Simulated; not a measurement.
# Run report: KYbS2, geometry relaxation

- system: KYbS2 (R-3m, 4 atoms in the cell)
- method: DFT PBE+U, scalar-relativistic, plane waves, PAW, Ueff = 6 eV on Yb f, spin-polarised

Figures and captions count atoms from 1; the log counts them from 0 in places.

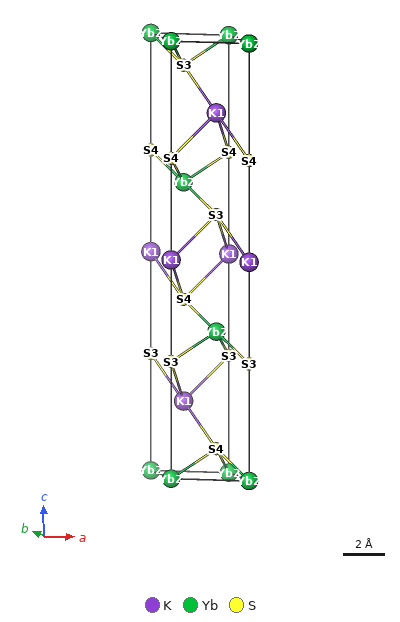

The structure as given in the input (ball-and-stick view of the cell 3 times as large as that of the calculation, set on its symmetry axes, seen slightly off an axis; atoms are numbered from 1 in the order of the input). Near neighbours in the crystal (not all of them lie inside the picture): K has 6 S at 3.21 Å; Yb has 6 S at 2.73 Å; S has 3 K at 3.21 Å and 3 Yb at 2.73 Å.

Input file
```yaml
crystal:
  lattice:
    - [2.0138730045, 1.1627101213, 7.2948947832]
    - [-2.0138730045, 1.1627101213, 7.2948947832]
    - [0.0, -2.3254202425, 7.2948947832]
  atoms:
    - { symbol: K, position: [0.5, 0.5, 0.5] }
    - { symbol: Yb, position: [0.0, 0.0, 0.0], spin: 0.96 }
    - { symbol: S, position: [0.2675670911, 0.2675670911, 0.2675670911] }
    - { symbol: S, position: [0.7324329089, 0.7324329089, 0.7324329089] }
basis:
  ecutwfc: 420
  ecutrho_ratio: 4
kpoints:
  mp_grid: { grid: [8, 8, 8] }
hamiltonian:
  xc: pbe
  hubbard: { sites: [{ species: Yb, l: f, u_eff: 6.0 }] }
scf:
  occupations: { method: gaussian, width: 0.05 }
  lower_state_search: "off"
output:
  forces: true
  stress: true
  eigenvalues: true
  populations: true
magnetization:
  spin_polarized: true
relax:
  f_tol: 0.01
  max_steps: 40
  cell: { stress_tol: 0.1, fix: [volume] }
checkpoint:
  read: start.run
  write: ck
  compress: false
  write_wavefunctions: false
  write_every: 100000
```

Machine: 2 threads of Intel Xeon (Sapphire Rapids), 32 GiB of memory available, shared host.

Launched with:
```bash
dft run input.yaml --threads 2 --pin off --max-ram 2662MiB --backend cpu --events-out ev --progress --plain --runs-dir out
```

The program's output
```
Warning: checkpoint.read: spin seed differs: saved 8fec32498893…, current 66ad747e3df2…; the loaded state replaces the seed-built initial guess (but the starting_ns of a DFT+U solve that opens without the state's occupation matrices), so the run may converge into the producing seed's basin, or, where the symmetry group that follows from this deck's starting moments and starting_ns does not hold the saved magnetisation, lose that magnetisation at its first build. Where atoms have moved since the state was saved, this difference can also decide whether moments are moved with them. A self-consistent run of this deck without the state starts from its starting moments and, under a DFT+U term, its starting_ns
basis.fft_grid_basis auto: the FFT boxes are laid along the combinations [[1, 0, -1], [0, 1, -1], [0, 0, 1]] of the cell's own vectors, 4.028, 4.028 and 7.657 Å long. The dense box has 27×27×54 points. Along the cell's own vectors, as sized, it would have 54×54×54, 4.00 times as many. Of the 12 symmetry operations that the crystal satisfies within crystal.symmetry.tolerance (time reversal apart; of a slab, those that keep its plane) the dense box along the cell's own vectors carries 12, and the one as laid loses 8 of those. basis.fft_grid_basis: typed keeps the cell's own vectors: state it where this run's energies or levels are differenced outside the engine with another run's, or held beside a run that keeps those vectors.
K: projections on atomic orbitals take those of the free atom [Ne] 3s2 3p6 4s1, of charge +0.00 (hamiltonian.pseudopotentials.projection_atoms); the dataset's partial waves leave at most 2.3e-7 of an orbital's norm unspanned inside its sphere
Yb: projections on atomic orbitals take those of the free atom [Kr 4d10] 4f14 5s2 5p6 5d0 6s2, of charge +0.00 (hamiltonian.pseudopotentials.projection_atoms); the dataset's partial waves leave at most 1.5e-4 of an orbital's norm unspanned inside its sphere
S: projections on atomic orbitals take those of the free atom [Ne] 3s2 3p4, of charge +0.00 (hamiltonian.pseudopotentials.projection_atoms); the dataset's partial waves leave at most 1.6e-7 of an orbital's norm unspanned inside its sphere
Engine: dft, x86_64-unknown-linux-gnu
Pseudopotentials: kind: paw
Pseudopotential: K, paw, valence charge 9, recommended cutoff 420 eV (normal), K.paw
Pseudopotential: Yb, paw, valence charge 24, recommended cutoff 420 eV (normal), Yb.paw
Pseudopotential: S, paw, valence charge 6, recommended cutoff 420 eV (normal), S.paw
Functional definition: PBE
  parameter kappa = 0.804
  parameter beta = 0.06672455060314922
  exchange = pbe_x(kappa = kappa, mu = beta*pi^2/3)
  correlation = pbe_c(beta = beta)
Crystal: 4 atoms, lattice volume = 102.488 Å³
Basis set: ecut = 420 eV, 1999 PW (Γ), FFT grids on a1−a3, a2−a3, a3, exchange–correlation on 54×54×108 points (8 copies of the dense FFT grid, shifted against one another)
Bands: 28, of which v1, the nominal top of the filled ones, is band 23 counted from 1 (22 counted from 0)
Symmetry: 12 space group operations
Space group: R-3m (ITA 166), of the structure as read, at distance tolerance 4.7e-5 Å
Magnetic group: BNS 166.97 (UNI 1327), of the structure as read, at distance tolerance 4.7e-5 Å
k-points: 65 of 512
Non-local potential: K, projectors of the file, l = 0: 3, l = 1: 2, l = 2: 2
Non-local potential: Yb, projectors of the file, l = 0: 3, l = 1: 2, l = 2: 2, l = 3: 3
Non-local potential: S, projectors of the file, l = 0: 2, l = 1: 2, l = 2: 2
PAW form: soft (Blöchl's): semilocal exchange-correlation on the pseudo side does not see the compensation charge
PAW one-centre angular grid: K, 110 points (default); XC on 64 Gauss nodes
PAW one-centre angular grid: Yb, 590 points (default); XC on 64 Gauss nodes
PAW one-centre angular grid: S, 110 points (default); XC on 64 Gauss nodes
Initial density: read from a saved state, or passed on in memory by an earlier SCF of this step, an earlier step, the calling program or the single point that the run made first
Stability of the state it starts from, as read at its close in the collinear treatment: not read, because at the end of the SCF the Hubbard occupations were still held fixed (held_rows); its run was given moments
Starting moments: Σ|m| = 0.96 μB on 1 of 4 sites; this step starts from the density that it was given
Initial wavefunctions: pseudopotential atomic-orbital guess
Functional: x = pbe(κ = 0.804, μ = 0.2195149727645171), c = pbe(β = 0.06672455060314922)
iter 1 solved again at ethr=6.92e-8 eV; its pass at ethr=3.10e-3 eV (dr2=3.12e-5 eV) is discarded
SCF iter   1: F=—  HF=-17142.557356 eV  |F-HF|=—  |Δ(HF+E_count)|=         —  Δρ=5.64e-5 (↑1.47e-5 ↓5.64e-5)  dr2=2.92e-6  dr2_m=7.88e-7  M=1.000 μB ∫|m|=1.022 μB  β_m=0.30  ethr=6.92e-8  ⟨swp⟩=4.0  Hψ=27781  notcnv=0
preconditioner: auto → Resta (q_TF=auto, 2.379 Å⁻¹)  ε∞=5.2  [insulator: Δε(μ)=0.111 eV  Ē_g=10.634 eV  σ=0.050 eV  W_gap=0.79  n_scr=28 (ndim 8)  ℏωp=21.7 eV  f_vac=0.067  D(μ)=0.22/eV (n_scr^D=0)  ε∞_Penn≈5.2]
spin=Collinear: Resta preconditioning applied to the charge; magnetization (m = ρ↑ − ρ↓) channel mixes plain (no charge-response kernel on spin).
SCF iter   2: F=—  HF=-17142.557356 eV  |F-HF|=—  |Δ(HF+E_count)|=   9.77e-8  Δρ=1.34e-5 (↑1.34e-5 ↓8.52e-6)  dr2=7.95e-7  dr2_m=2.31e-8  M=1.000 μB ∫|m|=1.022 μB  β_m=0.29  ethr=6.49e-9  ⟨swp⟩=2.1  Hψ=5465  notcnv=0
SCF iter   3: F=—  HF=-17142.557356 eV  |F-HF|=—  |Δ(HF+E_count)|=   2.00e-8  Δρ=3.90e-5 (↑8.15e-6 ↓3.90e-5)  dr2=1.35e-6  dr2_m=4.12e-7  M=1.000 μB ∫|m|=1.022 μB  β_m=0.42  ethr=1.77e-9  ⟨swp⟩=2.1  Hψ=5413  notcnv=0  recentre
SCF iter   4: F=—  HF=-17142.557356 eV  |F-HF|=—  |Δ(HF+E_count)|=   3.90e-7  Δρ=2.60e-5 (↑4.12e-6 ↓2.60e-5)  dr2=1.18e-6  dr2_m=1.49e-7  M=1.000 μB ∫|m|=1.022 μB  β_m=0.55  ethr=1.77e-9  ⟨swp⟩=2.0  Hψ=6586  notcnv=0
iter 5 did not close the SCF: its close was put off for a magnetic moment that had not settled (scf_convergence_deferred on its scf_iter line)
SCF iter   5: F=-17142.557356 eV  HF=-17142.557356 eV  |F-HF|=9.42e-8  |Δ(HF+E_count)|=   1.32e-7  Δρ=7.11e-6 (↑1.48e-6 ↓7.11e-6)  dr2=9.27e-8  dr2_m=1.26e-8  M=1.000 μB ∫|m|=1.022 μB  β_m=0.77  ethr=2.22e-10  ⟨swp⟩=3.5  Hψ=14718  notcnv=0
SCF iter   6: F=-17142.557356 eV  HF=-17142.557356 eV  |F-HF|=2.15e-9  |Δ(HF+E_count)|=   6.96e-9  Δρ=9.83e-7 (↑4.75e-7 ↓9.83e-7)  dr2=1.96e-9  dr2_m=3.11e-10  M=1.000 μB ∫|m|=1.022 μB  ethr=2.06e-10  ⟨swp⟩=2.9  Hψ=13075  notcnv=0
SCF 1 converged in 6 iterations: F = -17142.557356 eV  dr2 = 1.96e-9
  greatest PAW one-centre occupation: 0.997 electrons in one spin orbital (limit 2), on the Yb atom at site 1 (counted from 0), in its partial waves of l = 0
relax step   1: F+E_penalty+E_count = -17142.55735579 eV  Δ(F+E_penalty+E_count) = +0.000e0 eV  max|allowed force component| = 1.506e-3 eV/Å  Δτ_max = 0.0000 Å  P = -0.172 GPa  Ω = 102.488 Å³  fix = [volume]  reactions: volume -0.172 GPa  (6 SCF iters, dr2 threshold 1.00e-7 eV, accepted)
Initial density: handed on by an earlier stage of this run
Initial wavefunctions: pseudopotential atomic-orbital guess (no wavefunctions were taken with the density)
iter 1 solved again at ethr=4.84e-8 eV; its pass at ethr=3.10e-3 eV (dr2=2.18e-5 eV) is discarded
SCF iter   1: F=—  HF=-17142.557356 eV  |F-HF|=—  |Δ(HF+E_count)|=         —  Δρ=9.41e-7 (↑6.48e-7 ↓9.41e-7)  dr2=1.37e-9  dr2_m=6.13e-11  M=1.000 μB ∫|m|=1.022 μB  β_m=0.30  ethr=4.84e-8  ⟨swp⟩=4.0  Hψ=27919  notcnv=0
eigensolver tolerance schedule: the retry pair's looser diagonalisation over-reported the residual by 15858.65 of it (diagonalisation noise at 0.33 of the residual, at the tolerance the schedule requests for it); recorded, not acted on — ethr = c·dr2/N_el stays at c = 1.0e-1
preconditioner: auto → Resta (q_TF=auto, 2.379 Å⁻¹)  ε∞=5.2  [insulator: Δε(μ)=0.111 eV  Ē_g=10.635 eV  σ=0.050 eV  W_gap=0.80  n_scr=28 (ndim 8)  ℏωp=21.7 eV  f_vac=0.067  D(μ)=0.22/eV (n_scr^D=0)  ε∞_Penn≈5.2]
spin=Collinear: Resta preconditioning applied to the charge; magnetization (m = ρ↑ − ρ↓) channel mixes plain (no charge-response kernel on spin).
SCF iter   2: F=—  HF=-17142.557356 eV  |F-HF|=—  |Δ(HF+E_count)|=   3.28e-7  Δρ=5.02e-7 (↑3.93e-7 ↓5.02e-7)  dr2=5.62e-10  dr2_m=8.05e-11  M=1.000 μB ∫|m|=1.022 μB  β_m=0.39  ethr=3.05e-12  ⟨swp⟩=3.2  Hψ=9491  notcnv=0
SCF iter   3: F=—  HF=-17142.557356 eV  |F-HF|=—  |Δ(HF+E_count)|=  3.27e-10  Δρ=8.14e-7 (↑3.51e-7 ↓8.14e-7)  dr2=8.40e-10  dr2_m=8.61e-11  M=1.000 μB ∫|m|=1.022 μB  β_m=0.47  ethr=1.25e-12  ⟨swp⟩=2.1  Hψ=6100  notcnv=0
SCF iter   4: F=—  HF=-17142.557356 eV  |F-HF|=—  |Δ(HF+E_count)|=  3.17e-10  Δρ=4.14e-7 (↑1.28e-7 ↓4.14e-7)  dr2=2.40e-10  dr2_m=4.68e-11  M=1.000 μB ∫|m|=1.022 μB  β_m=0.48  ethr=1.25e-12  ⟨swp⟩=2.0  Hψ=5854  notcnv=0
SCF iter   5: F=—  HF=-17142.557356 eV  |F-HF|=—  |Δ(HF+E_count)|=  4.15e-10  Δρ=3.63e-7 (↑8.95e-8 ↓3.63e-7)  dr2=1.89e-10  dr2_m=3.39e-11  M=1.000 μB ∫|m|=1.022 μB  β_m=0.74  ethr=1.00e-12  ⟨swp⟩=5.3  Hψ=14957  notcnv=0
SCF iter   6: F=-17142.557356 eV  HF=-17142.557356 eV  |F-HF|=1.09e-11  |Δ(HF+E_count)|=  1.53e-10  Δρ=1.04e-7 (↑6.63e-8 ↓1.04e-7)  dr2=2.04e-11  dr2_m=2.10e-12  M=1.000 μB ∫|m|=1.022 μB  ethr=1.00e-12  ⟨swp⟩=4.2  Hψ=12791  notcnv=0
SCF 2 converged in 6 iterations: F = -17142.557356 eV  dr2 = 2.04e-11
relax step   2: F+E_penalty+E_count = -17142.55735579 eV  Δ(F+E_penalty+E_count) = -3.463e-9 eV  max|allowed force component| = 1.509e-3 eV/Å  Δτ_max = 0.0000 Å  P = -0.172 GPa  Ω = 102.488 Å³  fix = [volume]  reactions: volume -0.172 GPa  stress off target by 2.97e-2 GPa on what of the cell is left free  SCF on the basis re-selected at this cell (its energy is not comparable with the rows above)  (6 SCF iters)
```

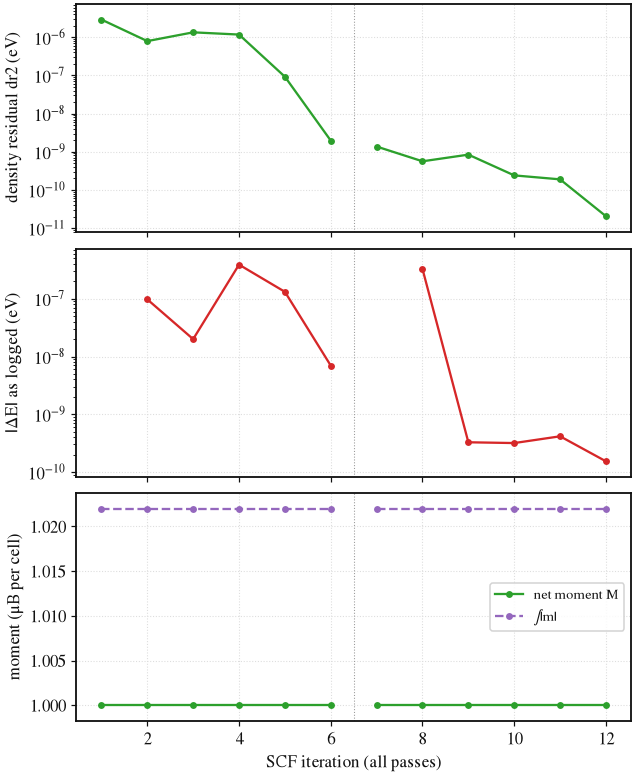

Convergence of the self-consistent field: density residual dr2, size of the energy change and magnetic moment against the SCF iteration. The dotted lines part the SCF passes of the relaxation: geometry steps, rejected trials and re-solves on a re-selected basis. The passes take 6 and 6 iterations. The net moment stays at 1.0 μB per cell.

```
basis re-selected at this cell: Δ(F+E_penalty+E_count) = -3.463e-9 eV, ΔP = +0.000 GPa vs the last step (what re-selecting the basis moved, of the pressure what is left beyond the Pulay correction that the steps carried, after the strain that the cell walked since its last selection, with what the two solves' SCF thresholds leave and, on support functions, any second-order correction that the steps lacked; it is no measure of the basis error at this ecutwfc). This SCF's stress stands 2.97e-2 GPa from its target on what of the cell is left free (relax.cell.stress_tol is 1.00e-1 GPa) and its largest allowed force component is 1.51e-3 eV/Å (relax.f_tol is 1.00e-2 eV/Å): within both
SCF converged after 6 iterations
Magnetization: 0.9998 μB (22.9999 up, 22.0001 down)
Absolute magnetization: 1.0205 μB (∫|ρ↑−ρ↓|, with the PAW one-centre terms)
Spin contamination: 0.0004 ħ² per cell (⟨S²⟩ above its minimum at these occupations)
Per-site moments (μB) at R_I (Å): [(0.0031566172436993784, 1.3228079078265804), (0.872761424990471, 1.1281017068720132), (0.04344418157766394, 1.1281017068720132), (0.043444181577663825, 1.1281017068720132)]
Free energy (F): -17142.557356 eV
Harris-Foulkes:  -17142.557356 eV  (|F-HF|=1.09e-11)
Internal energy: -17142.557087 eV  (E = F + TS)
E sigma→0 (E₀):  -17142.557221 eV
Entropy (-TS):   -0.000269 eV (-0.067 meV/atom)
Fermi energy:    6.595705 eV
--- Per-component energies (eV) ---
  E_band       = -229.383423
  E_kinetic    = 838.876892
  E_local      = -8421.983686  (includes V_loc(G=0)·N_el)
  E_nonlocal   = 572.758011
  E_hartree    = 3627.506302
  E_xc         = -502.427751
  E_vxc        = -555.781376  (∫ρ·V_xc dr)
  E_hubbard    = 0.439351  (on-site DFT+U / exact-exchange correction)
  E_vhub       = -38.478555  (the Hubbard potential's part of the band-sum identity)
  E_paw        = -9310.020057  (= ΣΔE_a)
  E_vpaw       = 120.212716  (= ΣTr[D̂ρ^β])
  E_aug_tail   = 0.000003  (compensation charges beyond the density's cutoff)
  E_ewald      = -3947.706151
  E_smearing   = -0.000269  (= −TS)
  E_closure    = -0.000000  (closes the sum)
  Σ components = -17142.557356   (vs F -17142.557356, Δ=0.00e0)
--- Forces (eV/Å), atoms counted from 1 ---
  atom   1  K      0.00000000    -0.00000000     0.00000000
  atom   2  Yb    -0.00000000     0.00000000     0.00000000
  atom   3  S      0.00000000     0.00000000     0.00150870
  atom   4  S      0.00000000    -0.00000000    -0.00150870
  max |Σ_I F_I| component: 3.94e-31 eV/Å
--- Stress (GPa, compression-positive) ---
       -0.186811       0.000000       0.000000
        0.000000      -0.186811       0.000000
        0.000000       0.000000      -0.142247
  P = ⅓ Tr σ = -0.1720 GPa (-1.720 kbar)
--- Band table (eV; the first three rows and the last of 130) ---
  k-point 0 ↑: bands = ["-46.1741", "-22.5905", "-17.9908", "-17.9527", "-17.9527", "-6.2350", "-6.0295", "-6.0295", "-5.0845", "-4.0029", "-0.4859", "0.5217", "0.5442", "0.5442", "0.6504", "0.6606", "0.6606", "3.4030", "4.8588", "4.8588", "6.2104", "6.5175", "6.5175", "10.0896", "10.4804", "10.4804", "10.4884", "12.1204"]
  k-point 1 ↑: bands = ["-46.1736", "-22.5874", "-17.9868", "-17.9715", "-17.9567", "-6.2126", "-6.0870", "-6.0381", "-4.9543", "-4.0417", "-0.4910", "0.5155", "0.5445", "0.5462", "0.6528", "0.6589", "0.6627", "3.5662", "4.6769", "4.9115", "5.8653", "6.2578", "6.3335", "10.2594", "10.5339", "10.8087", "10.9505", "11.8400"]
  k-point 2 ↑: bands = ["-46.1726", "-22.5798", "-18.0169", "-17.9766", "-17.9664", "-6.2103", "-6.1492", "-6.0585", "-4.6624", "-4.1227", "-0.5018", "0.5010", "0.5494", "0.5506", "0.6575", "0.6598", "0.6684", "3.8620", "4.3983", "4.8994", "5.0273", "5.9777", "6.1353", "9.9036", "11.1416", "11.4846", "11.6530", "12.2642"]
  k-point 64 ↓: bands = ["-45.7962", "-22.5885", "-17.7579", "-17.6804", "-17.6804", "-6.3045", "-6.0275", "-6.0275", "-4.7254", "-4.1698", "0.8940", "0.9251", "0.9251", "1.2968", "1.3060", "1.3060", "3.9121", "4.9477", "4.9477", "5.2512", "6.4621", "6.4621", "6.8165", "10.4841", "10.5628", "10.5628", "11.3500", "12.0010"]
Occupation matrices written to [file]
--- Relaxed structure (1 steps of the walk, 1 accepted, 1 SCFs on fresh bases) ---
  F+E_penalty+E_count = -17142.55735579 eV   max|allowed force component| = 1.509e-3 eV/Å   (the final SCF, on the basis selected at the relaxed cell)
  cell:  # Å, volume = 102.4882 Å³
    - [2.0138730045042195, 1.1627101212808975, 7.294894783197344]
    - [-2.0138730045042195, 1.1627101212808975, 7.294894783197344]
    - [0.0, -2.3254202425117945, 7.294894783205313]
  atoms:
    - { symbol: K, position: [0.5, 0.5, 0.5] }
    - { symbol: Yb, position: [0.0, 0.0, 0.0] }
    - { symbol: S, position: [0.26756709109999993, 0.26756709109999993, 0.2675670911] }
    - { symbol: S, position: [0.7324329088999999, 0.7324329088999999, 0.7324329089000001] }
--- Löwdin populations: 4 sites ---
  site symbol       q [e]    m [muB]
     0      K      8.2116     0.0027
     1     Yb     23.6736     0.8421
     2      S      6.4795     0.0736
     3      S      6.4795     0.0736
  spilling = 0.003463 (of n_electrons = 45.000000)
```

File populations.tsv
```
# site	symbol	l	j	q_up	q_dn
# orbitals = lowdin
# n_electrons = 45.000000
# spilling = 0.003463
# projection_atom_K: [Ne] 3s2 3p6 4s1
# projection_atom_Yb: [Kr 4d10] 4f14 5s2 5p6 5d0 6s2
# projection_atom_S: [Ne] 3s2 3p4
0	K	0_3S	-	0.988781	0.988732
0	K	0_4S	-	0.127763	0.125465
0	K	1_3P	-	2.990635	2.990242
1	Yb	0_5S	-	0.984229	0.984546
1	Yb	0_6S	-	0.229761	0.229295
1	Yb	1_5P	-	2.992836	2.992780
1	Yb	2_5D	-	1.063232	1.062051
1	Yb	3_4F	-	6.987796	6.147124
2	S	0_3S	-	0.813723	0.812355
2	S	1_3P	-	2.462807	2.390574
3	S	0_3S	-	0.813723	0.812355
3	S	1_3P	-	2.462807	2.390574
```

Trajectory as extended XYZ (Å, eV, eV/Å), 2 frames, from step=1 to step=2
```
4
Lattice="2.0139 1.1627 7.2949 -2.0139 1.1627 7.2949 0.0000 -2.3254 7.2949" Properties=species:S:1:pos:R:3:forces:R:3 step=1 energy=-17142.55736 pressure_GPa=-0.17
K     0.0000    0.0000   10.9423    0.0000   0.0000   0.0000
Yb    0.0000    0.0000    0.0000    0.0000   0.0000   0.0000
S     0.0000    0.0000    5.8556    0.0000   0.0000   0.0015
S     0.0000    0.0000   16.0291    0.0000   0.0000  -0.0015
4
Lattice="2.0139 1.1627 7.2949 -2.0139 1.1627 7.2949 0.0000 -2.3254 7.2949" Properties=species:S:1:pos:R:3:forces:R:3 step=2 energy=-17142.55736 pressure_GPa=-0.17
K     0.0000    0.0000   10.9423    0.0000   0.0000   0.0000
Yb    0.0000    0.0000    0.0000    0.0000   0.0000   0.0000
S     0.0000    0.0000    5.8556    0.0000   0.0000   0.0015
S     0.0000    0.0000   16.0291    0.0000   0.0000  -0.0015
```

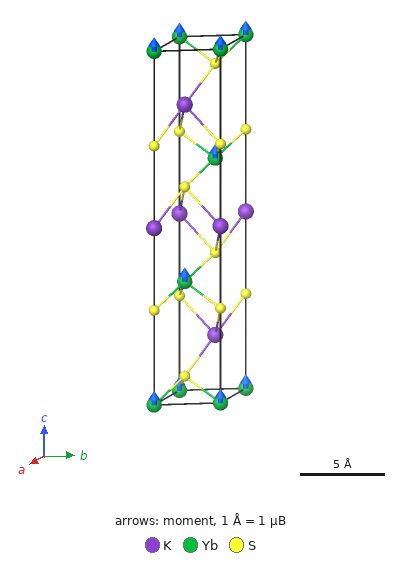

Magnetic moments of the sites as blue arrows (ball-and-stick view of the cell 3 times as large as that of the calculation, set on its symmetry axes, seen slightly off an axis); small moments hardly show. The run is collinear, so the axis drawn is arbitrary. Site moments: Yb2 (0.87 μB). They are counted near the atoms and needn't add up to the moment of the cell. Atoms are counted from 1 in the order of the input.

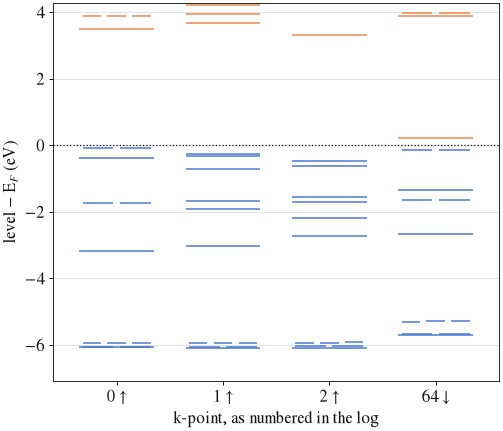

Kohn–Sham levels near the Fermi level (dotted) at the few k-points that the log prints; levels within 0.02 eV of each other stand side by side. Among these points the highest filled and lowest empty levels are 0.30 eV apart; the gap on the full mesh, 0.11 eV, has an edge at a point that isn't printed.

Summary

| quantity | value |
| --- | --- |
| outcome | converged |
| space group (tolerance 0.01 Å) | R-3m (166) |
| electrons treated | 45 |
| free energy | −17142.5574 eV |
| Fermi energy | 6.596 eV |
| gap on the k-point mesh | 0.11 eV |
| net moment of the cell | 1.00 μB |
| integrated absolute moment | 1.02 μB |
| pressure | −0.17 GPa |
| final volume | 102.49 Å³ |
| largest force (length of the vector) at the end | 0.002 eV/Å |
| final cell | a = 7.657 Å, b = 7.657 Å, c = 7.657 Å, α = 30.50°, β = 30.50°, γ = 30.50° |
| wall time | 19 s (CPU time 36 s) |
| peak memory | 0.8 GiB |

Remarks

DFT+U on an f shell has many self-consistent states, and spin–orbit coupling is left out here.
